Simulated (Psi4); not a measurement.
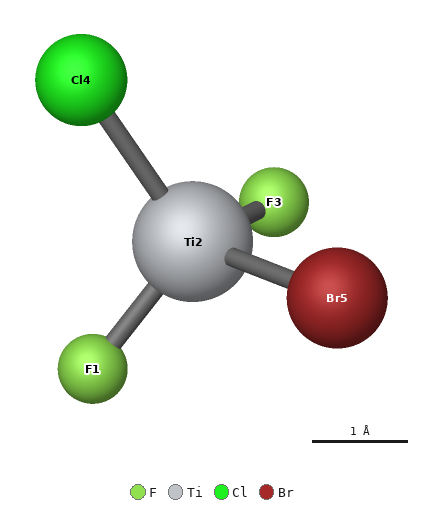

Fig. 1: The structure as given in the input (ball-and-stick view, seen at a tilt; atoms are numbered from 1 in the order of the input). Sticks mark near contacts.

# Single-point calculation of TiBrClF2

The run: single-point calculation of TiBrClF2, SMILES [F][Ti]([F])([Cl])[Br]. Method and program: TPSSh/cc-pVTZ, RKS (Psi4 1.11).

The geometry comes from this level: PBE0-D4/def2-TZVP.

The input (brclf2ti.inp)
```
memory 1.6 GB

molecule geom {
  F     -0.057300    -0.294300     1.771900
  Ti     0.065800    -0.100000     0.054100
  F      1.426000    -1.003300    -0.527100
  Cl    -1.746200    -0.827100    -0.890900
  Br     0.361500     2.151000    -0.449400
  symmetry c1
}

set {
  basis       cc-pVTZ
  reference   rks
  scf_type    df
  level_shift 0.5
}

e_tot, wfn = energy('tpssh', return_wfn=True)
```

Run as:
```bash
psi4 brclf2ti.inp brclf2ti.out -n 1
```

Log
```
Psi4 1.11 release

   => Loading Basis Set <=

    Name: CC-PVTZ
    Role: ORBITAL
    Keyword: BASIS

         ---------------------------------------------------------
                                   SCF
                              RKS Reference
                        1 Threads,   1525 MiB Core
         ---------------------------------------------------------

  ==> Geometry <==

    Molecular point group: c1
    Full point group: C1

    Geometry (in Angstrom), charge = 0, multiplicity = 1:

       Center              X                  Y                   Z               Mass
    ------------   -----------------  -----------------  -----------------  -----------------
         F           -0.040408093012    -0.851685795132     1.973952065046    18.998403162730
         TI           0.082691906988    -0.657385795132     0.256152065046    47.947941980000
         F            1.442891906988    -1.560685795132    -0.325047934954    18.998403162730
         CL          -1.729308093012    -1.384485795132    -0.688847934954    34.968852682000
         BR           0.378391906988     1.593614204868    -0.247347934954    78.918337600000

  Running in c1 symmetry.

  Rotational constants: A =      0.07591  B =      0.03677  C =      0.03188 [cm^-1]
  Rotational constants: A =   2275.59374  B =   1102.45926  C =    955.83018 [MHz]
  Nuclear repulsion =  638.957028969126668

  Charge       = 0
  Multiplicity = 1
  Electrons    = 92
  Nalpha       = 46
  Nbeta        = 46

  ==> Algorithm <==

  SCF Algorithm Type is DF.
  DIIS enabled.
  MOM disabled.
  Fractional occupation disabled.
  Guess Type is SAD.
  Energy threshold   = 1.00e-06
  Density threshold  = 1.00e-06
  Integral threshold = 1.00e-12

  ==> Primary Basis <==

  Basis Set: CC-PVTZ
    Blend: CC-PVTZ
    Number of shells: 67
    Number of basis functions: 205
    Number of Cartesian functions: 242
    Spherical Harmonics?: true
    Max angular momentum: 4

  ==> DFT Potential <==

   => LibXC <=

    Version 7.1.2

   => Composite Functional: TPSSH <=

    TPSSh Hyb-GGA Exchange-Correlation Functional

    Deriv               =              1
    GGA                 =           TRUE
    Meta                =           TRUE

    Exchange Hybrid     =           TRUE
    MP2 Hybrid          =          FALSE

   => Exchange Functionals <=

    0.9000   Tao, Perdew, Staroverov & Scuseria

   => Exact (HF) Exchange <=

    0.1000               HF

   => Correlation Functionals <=

    1.0000   Tao, Perdew, Staroverov & Scuseria

   => LibXC Density Thresholds  <==

    XC_HYB_MGGA_XC_TPSSH:  1.00E-15

   => Molecular Quadrature <=

    Radial Scheme          =       TREUTLER
    Pruning Scheme         =           NONE
    Nuclear Scheme         =       TREUTLER

    Blocking Scheme        =         OCTREE
    BS radius alpha        =              1
    Pruning alpha          =              1
    Radial Points          =             75
    Spherical Points       =            302
    Total Points           =         109550
    Total Blocks           =            924
    Max Points             =            256
    Max Functions          =            205
    Weights Tolerance      =       1.00E-15

   => Loading Basis Set <=

    Name: (CC-PVTZ AUX)
    Role: JKFIT
    Keyword: DF_BASIS_SCF

  ==> Integral Setup <==

  DFHelper Memory: AOs need 0.249 GiB; user supplied 0.249 GiB.
  SCF_SUBTYPE=INCORE selected. In-core MEM_DF algorithm will be used.
  Using in-core AOs.

  ==> MemDFJK: Density-Fitted J/K Matrices <==

    J tasked:                   Yes
    K tasked:                   Yes
    wK tasked:                   No
    Memory [MiB]:               254
    Algorithm:                 Core
    Schwarz Cutoff:           1E-12
    Mask sparsity (%):       1.2612
    Fitting Condition:        1E-10

   => Auxiliary Basis Set <=

  Basis Set: (CC-PVTZ AUX)
    Blend: CC-PVTZ-JKFIT + DEF2-UNIVERSAL-JKFIT
    Number of shells: 196
    Number of basis functions: 750
    Number of Cartesian functions: 983
    Spherical Harmonics?: true
    Max angular momentum: 6

  Cached 50.0% of DFT collocation blocks in 0.601 [GiB].

  Minimum eigenvalue in the overlap matrix is 6.8606615231E-05.
  Reciprocal condition number of the overlap matrix is 1.4455164969E-05.
    Using symmetric orthogonalization.

  ==> Pre-Iterations <==

  SCF Guess: Superposition of Atomic Densities via on-the-fly atomic UHF (no occupation information).

   -------------------------
    Irrep   Nso     Nmo
   -------------------------
     A        205     205
   -------------------------
    Total     205     205
   -------------------------

  ==> Iterations <==

                           Total Energy        Delta E     RMS |[F,P]|

   @DF-RKS iter SAD: -4081.70181173766287   -4.08170e+03   0.00000e+00
   @DF-RKS iter   1: -4083.45872946472764   -1.75692e+00   6.90770e-03 DIIS/ADIIS
   @DF-RKS iter   2: -4081.48165196913078    1.97708e+00   1.47977e-02 DIIS/ADIIS/SHIFT
   @DF-RKS iter   3: -4083.67419143561801   -2.19254e+00   4.02449e-03 DIIS/ADIIS
   @DF-RKS iter   4: -4083.87351136154712   -1.99320e-01   1.28687e-03 DIIS/ADIIS
   @DF-RKS iter   5: -4083.90567927757274   -3.21679e-02   4.05040e-04 DIIS/ADIIS
   @DF-RKS iter   6: -4083.90476265521738    9.16622e-04   4.78875e-04 DIIS/ADIIS
   @DF-RKS iter   7: -4083.90860532626220   -3.84267e-03   1.31351e-04 DIIS/ADIIS
   @DF-RKS iter   8: -4083.90896283946495   -3.57513e-04   1.92141e-05 DIIS
   @DF-RKS iter   9: -4083.90897069827588   -7.85881e-06   4.04989e-06 DIIS
   @DF-RKS iter  10: -4083.90897102285135   -3.24575e-07   9.00861e-07 DIIS
  Energy and wave function converged.

  ==> Post-Iterations <==

   Electrons on quadrature grid:
      Ntotal   =   91.9999295922 ; deviation = -7.041e-05

    Orbital Energies [Eh]
    ---------------------

    Doubly Occupied:

       1A   -482.585686     2A   -178.782757     3A   -101.424851
       4A    -62.299508     5A    -56.084212     6A    -56.083493
       7A    -56.083384     8A    -24.630145     9A    -24.630129
      10A    -19.894242    11A    -16.586055    12A    -16.585367
      13A    -16.584999    14A     -9.405384    15A     -8.642253
      16A     -7.149508    17A     -7.147598    18A     -7.147288
      19A     -6.457341    20A     -6.454766    21A     -6.454417
      22A     -2.583050    23A     -2.582036    24A     -2.581758
      25A     -2.579761    26A     -2.579721    27A     -2.443443
      28A     -1.573121    29A     -1.564579    30A     -1.555982
      31A     -1.159835    32A     -1.151661    33A     -0.810052
      34A     -0.763919    35A     -0.471235    36A     -0.469172
      37A     -0.450879    38A     -0.448407    39A     -0.442772
      40A     -0.424790    41A     -0.388999    42A     -0.364190
      43A     -0.356918    44A     -0.346754    45A     -0.321034
      46A     -0.316935

    Virtual:

      47A     -0.149666    48A     -0.145862    49A     -0.123694
      50A     -0.105828    51A     -0.095188    52A     -0.014407
      53A      0.025875    54A      0.028965    55A      0.031195
      56A      0.103046    57A      0.106603    58A      0.110594
      59A      0.112238    60A      0.117270    61A      0.125562
      62A      0.147205    63A      0.152457    64A      0.163873
      65A      0.214402    66A      0.265246    67A      0.277023
      68A      0.297564    69A      0.313726    70A      0.327565
      71A      0.342698    72A      0.356184    73A      0.358898
      74A      0.385749    75A      0.398381    76A      0.399776
      77A      0.407782    78A      0.463049    79A      0.468740
      80A      0.489379    81A      0.509150    82A      0.571828
      83A      0.581075    84A      0.591593    85A      0.609135
      86A      0.609475    87A      0.657875    88A      0.668735
      89A      0.693537    90A      0.781761    91A      0.795513
      92A      0.806141    93A      0.839852    94A      0.914155
      95A      0.915576    96A      0.941520    97A      0.972017
      98A      0.987678    99A      0.988308   100A      1.036399
     101A      1.142386   102A      1.185085   103A      1.220139
     104A      1.293710   105A      1.450318   106A      1.450644
     107A      1.464403   108A      1.474648   109A      1.482738
     110A      1.516143   111A      1.533692   112A      1.580180
     113A      1.608581   114A      1.684064   115A      1.708647
     116A      1.711666   117A      1.756450   118A      1.764167
     119A      1.809882   120A      1.816934   121A      1.840705
     122A      1.840958   123A      1.862988   124A      1.877963
     125A      1.878038   126A      1.897684   127A      1.907832
     128A      1.940373   129A      1.944602   130A      1.957519
     131A      2.011552   132A      2.017124   133A      2.027030
     134A      2.034679   135A      2.055693   136A      2.066995
     137A      2.089961   138A      2.110334   139A      2.128942
     140A      2.156411   141A      2.173589   142A      2.205057
     143A      2.283112   144A      2.296866   145A      2.306664
     146A      2.307167   147A      2.346891   148A      2.352400
     149A      2.397263   150A      2.413328   151A      2.435617
     152A      2.598750   153A      2.848285   154A      3.030226
     155A      3.035661   156A      3.134808   157A      3.165712
     158A      3.188192   159A      3.225539   160A      3.229618
     161A      3.328241   162A      3.401786   163A      3.430315
     164A      3.474910   165A      3.547141   166A      3.559355
     167A      3.572702   168A      3.601170   169A      3.603426
     170A      3.617012   171A      3.823253   172A      4.006017
     173A      4.686456   174A      4.691556   175A      4.712744
     176A      4.715135   177A      5.161365   178A      5.259686
     179A      5.261924   180A      6.871619   181A      6.871891
     182A      6.873923   183A      6.878898   184A      6.900690
     185A      6.910241   186A      6.917912   187A      6.922141
     188A      6.999731   189A      7.014413   190A      7.015604
     191A      7.044233   192A      7.136650   193A      7.146698
     194A      8.255216   195A      8.258758   196A      8.285953
     197A      8.298711   198A      8.588096   199A      8.632996
     200A      8.634439   201A      8.687718   202A      8.739248
     203A      8.816574   204A     11.685272   205A     11.716680

    Final Occupation by Irrep:
              A
    DOCC [    46 ]
    NA   [    46 ]
    NB   [    46 ]

  @DF-RKS Final Energy: -4083.90897102285135

   => Energetics <=

    Nuclear Repulsion Energy =            638.9570289691266680
    One-Electron Energy =               -6934.2482919078502164
    Two-Electron Energy =                2376.1164235976548298
    DFT Exchange-Correlation Energy =    -164.7341316817822303
    Empirical Dispersion Energy =           0.0000000000000000
    VV10 Nonlocal Energy =                  0.0000000000000000
    Total Energy =                      -4083.9089710228513468

Computation Completed

Properties will be evaluated at   0.000000,   0.000000,   0.000000 [a0]

Properties computed using the SCF density matrix

 Multipole Moments:

 ------------------------------------------------------------------------------------
     Multipole            Electronic (a.u.)      Nuclear  (a.u.)        Total (a.u.)
 ------------------------------------------------------------------------------------

 L = 1.  Multiply by 2.5417464519 to convert [e a0] to [Debye]
 Dipole X            :          3.2117117           -3.2369961           -0.0252844
 Dipole Y            :          7.5119228           -7.4334137            0.0785090
 Dipole Z            :         -0.2442527            0.2038825           -0.0403702
 Magnitude           :                                                    0.0918299

 ------------------------------------------------------------------------------------

	total time  =         42 seconds =       0.70 minutes

    Psi4 run time: 0:00:41.96
```

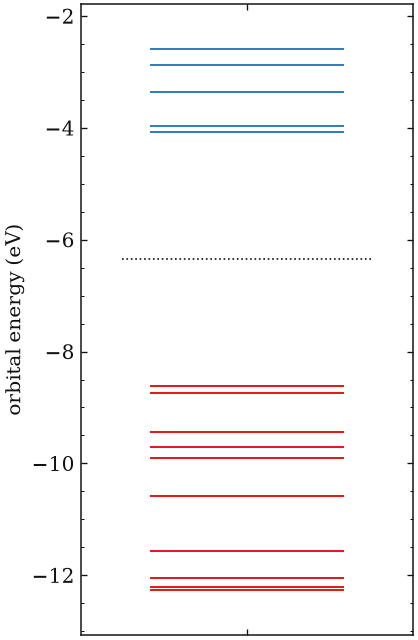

Fig. 2: Orbital energies near the frontier; the dotted line parts filled from empty levels, and levels within 0.02 eV of each other stand side by side. Highest filled −8.62 eV, lowest empty −4.07 eV, 4.55 eV apart.

Summary

- outcome: converged
- total energy: −4083.908971 hartree
- basis functions: 205
- HOMO: −8.62 eV
- LUMO: −4.07 eV
- dipole moment: 0.23 D
- hardware: 1 thread of Intel Xeon (Sapphire Rapids), 16 GiB of memory available, shared host
- wall time: 43 s
- peak memory: 1.6 GiB
